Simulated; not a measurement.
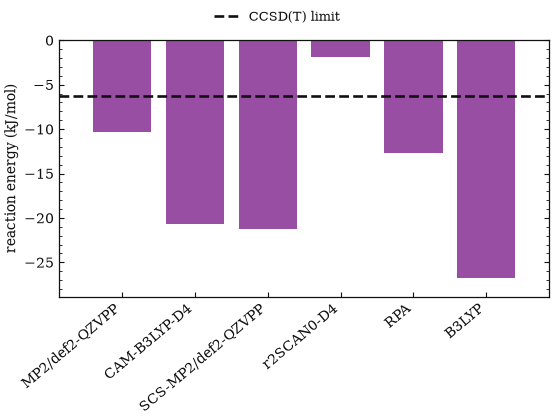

Electronic reaction energy of CH₁₀AlBSi₂ (CB[SiH2][SiH2][AlH2]) + NH₃ (N) → AlSiNH₆ (N[SiH2][AlH2]) + CH₇BSi (CB[SiH3]) (SMILES in brackets) at several levels (functionals in def2-TZVPP unless a basis is named), isolated molecules at PBE0-D4 triple-zeta geometries, minima by their frequencies, no zero-point or thermal terms. The line is frozen-core CCSD(T) at the basis limit (MP2 extrapolated from triple and quadruple zeta, plus CCSD(T) less MP2 in a smaller set). RPA holds a correlation term that converges slowly with the basis, so part of the distance to the limit is basis error. No dispersion term is added to B3LYP. The distance of MP2/def2-QZVPP and SCS-MP2/def2-QZVPP to the limit includes basis error.

Question: Which level comes closest to the line (CCSD(T) limit), and which misses most?

Answer: Closest MP2/def2-QZVPP (−10.3 kJ/mol), against −6.3 kJ/mol; farthest B3LYP (−26.8 kJ/mol).

Question: Give the values.

Answer:
```tsv
level	kJ/mol	less CCSD(T) limit
MP2/def2-QZVPP	−10.3	−4.0
CAM-B3LYP-D4	−20.7	−14.4
SCS-MP2/def2-QZVPP	−21.2	−14.9
r2SCAN0-D4	−1.9	4.4
RPA	−12.7	−6.5
B3LYP	−26.8	−20.5
CCSD(T) limit	−6.3	0.0
```

Note: one conformer of each flexible molecule.
